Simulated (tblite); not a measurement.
## Run report: Si2N2H6S, frequency calculation

System: Si2N2H6S.
Method: GFN2-xTB harmonic vibrations, gas phase (tblite 0.8.0).

It belongs to a series of runs on one base structure; here: H on Si replaced by SH.

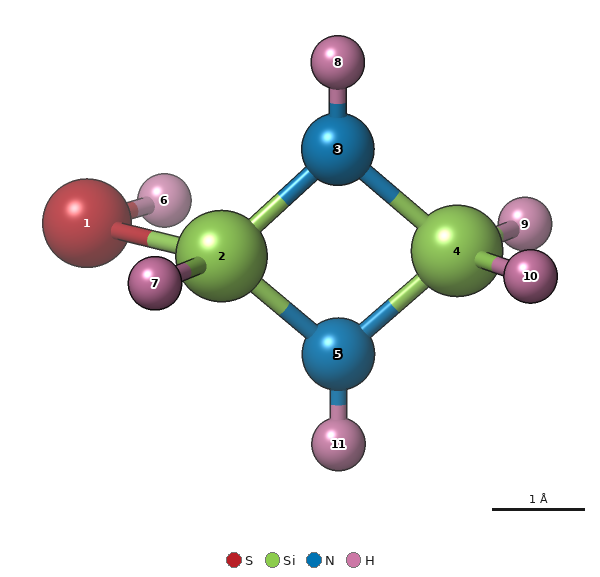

The structure as given in the input (ball-and-stick view, seen at a tilt; atoms are numbered from 1 in the order of the input). Bond lengths as drawn: H–N 1.00 Å, H–S 1.32 Å, H–Si 1.45 to 1.46 Å, N–Si 1.73 to 1.74 Å and S–Si 2.14 Å.

**The input**
```
{"job": {"kind": "ir", "xc": "GFN2-xTB", "basis": "xTB"}, "charge": 0, "multiplicity": 1}
S      2.684675     0.724630     0.141001
Si     0.617349     0.643209     0.676777
N     -0.072044    -0.948195     0.712133
Si    -1.309339    -0.650729    -0.478416
N     -0.500158     0.884690    -0.627528
H      2.596688    -0.078389    -0.906334
H      0.473244     1.478348     1.852805
H      0.061855    -1.707895     1.351828
H     -1.178476    -1.490331    -1.662130
H     -2.651419    -0.553546     0.080568
H     -0.716951     1.700878    -1.166668
```

The first line tells a small driver script what to run in tblite; the rest is the geometry in Å.

Launch command:
```bash
OMP_NUM_THREADS=1 python <driver script> task.json out
```

**Log**
```
mode    cm-1     km/mol
  1      92.7      2.06
  2     102.1      6.30
  3     165.5     27.25
  4     206.1     81.67
  5     240.3      6.64
  6     402.8     49.81
  7     411.9    123.61
  8     445.4      0.08
  9     486.8      6.15
 10     535.1      8.90
 11     555.3     94.34
 12     608.2    108.72
 13     634.9    117.17
 14     728.0    119.89
 15     753.5      0.80
 16     775.9    333.23
 17     834.1    160.19
 18     864.4    404.63
 19     936.1      7.41
 20    1059.5      1.49
 21    1104.4    435.56
 22    2276.1    486.36
 23    2301.7    268.17
 24    2350.4    313.72
 25    2481.5    123.56
 26    3534.6      1.44
 27    3543.9      0.05
```

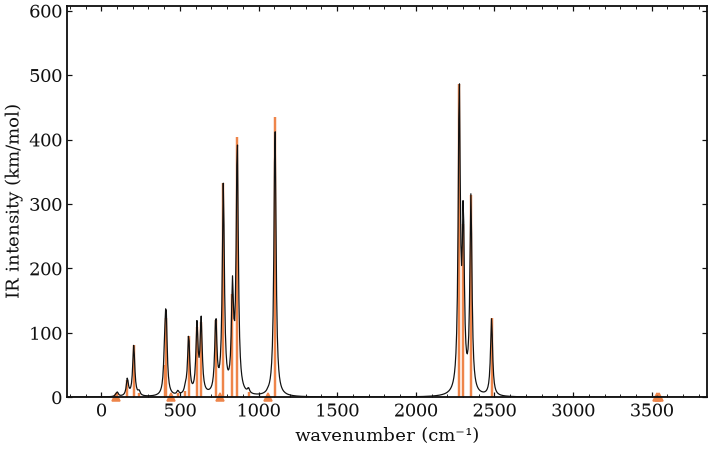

Harmonic infrared spectrum, unscaled: sticks (degenerate modes added up, dark ones marked on the axis) with a Lorentzian envelope of 16 cm⁻¹ full width, scaled to the tallest stick. 27 modes from 93 to 3544 cm⁻¹, none imaginary. The strongest line is at 2276 cm⁻¹ (486 km/mol).

**Key numbers**

- outcome: converged
- total energy: −427.1525 eV
- zero-point energy: 40.6440 kcal/mol
- hardware: 1 CPU thread, shared host
- peak memory: 0.18 GiB

Timing: the GFN2-xTB harmonic vibrations run behind this (11 atoms in its input) took 0.33 s of wall time on one thread of Arm Neoverse V1. The machine was shared, so the time is rough.
